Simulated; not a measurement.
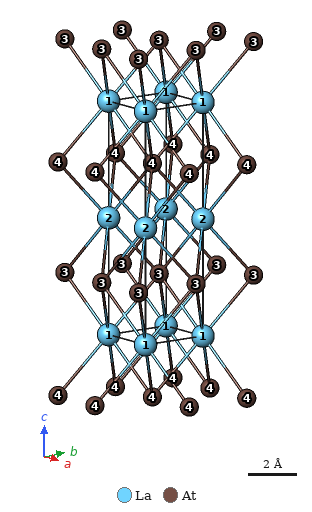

A crystal of LaAt (built on the LaI-type type) (coarse preliminary run), before the relaxation. Style: ball-and-stick. Shown: the cell of the calculation, slightly off an axis.

Case: volume 33.679 Å^3/atom.

These are results of an electronic-structure code, DFT PBEsol, scalar-relativistic, plane waves, PAW, not measurements.

Input file:
```yaml
crystal:
  lattice:
    - [3.9776638715, 0.0, 0.0]
    - [-1.9888319357, 3.4447579604, 0.0]
    - [0.0, 0.0, 9.8317873408]
  atoms:
    - { symbol: La, position: [0.0, 0.0, 0.0] }
    - { symbol: La, position: [0.0, 0.0, 0.5] }
    - { symbol: At, position: [0.3333333333, 0.6666666667, 0.25] }
    - { symbol: At, position: [0.6666666667, 0.3333333333, 0.75] }
basis:
  ecutwfc: 600
  ecutrho_ratio: 5
kpoints:
  mp_grid: { grid: [6, 6, 2] }
hamiltonian:
  xc: pbesol
scf:
  occupations: { method: gaussian, width: 0.05 }
output:
  forces: true
  stress: true
  eigenvalues: true
relax:
  f_tol: 0.01
  max_steps: 40
  cell: { stress_tol: 0.1, fix: [volume] }
```

Command:
```bash
dft run input.yaml --threads 4 --pin off --max-ram 4096MiB --backend cpu --events-out ev --progress --plain --runs-dir out
```

Predict the outcome.

Answer. The energy falls by 0.4 meV per atom in 2 accepted moves (3 points after the start). All forces vanish by symmetry, so only the cell relaxes. The pressure goes from 0.03 to 0.05 GPa. At 1 point the geometry stayed and the basis and grid were re-selected for the new cell (energy shift of less than 0.05 meV per atom at most each time). No atom moves by more than 0.005 Å relative to the cell. The drawn cell changes at constant volume: a = b 3.978 → 3.994 Å (+0.4 %), c 9.832 → 9.751 Å (−0.8 %). Near-neighbour distances that change, for instance: La1–At3 3.364 → 3.356 Å. The space group stays P6_3/mmc (No. 194). The run took roughly 50 core-seconds on a shared host.

History of the run:

```
step  E − E(0), meV/atom  pressure, GPa                      note
   0                0.00           0.03                          
   1               -0.37           0.04                          
   2               -0.42           0.05                          
   3               -0.44           0.05  same geometry, new basis
```

Final geometry:

```
CELL_PARAMETERS angstrom
3.99420 0.00000 0.00000
-1.99710 3.45908 0.00000
0.00000 0.00000 9.75055
ATOMIC_POSITIONS crystal
La 0.00000 0.00000 0.00000
La 0.00000 0.00000 0.50000
At 0.33333 0.66667 0.25000
At 0.66667 0.33333 0.75000
```

Limits of the set-up: the cutoff lies below the recommended one.
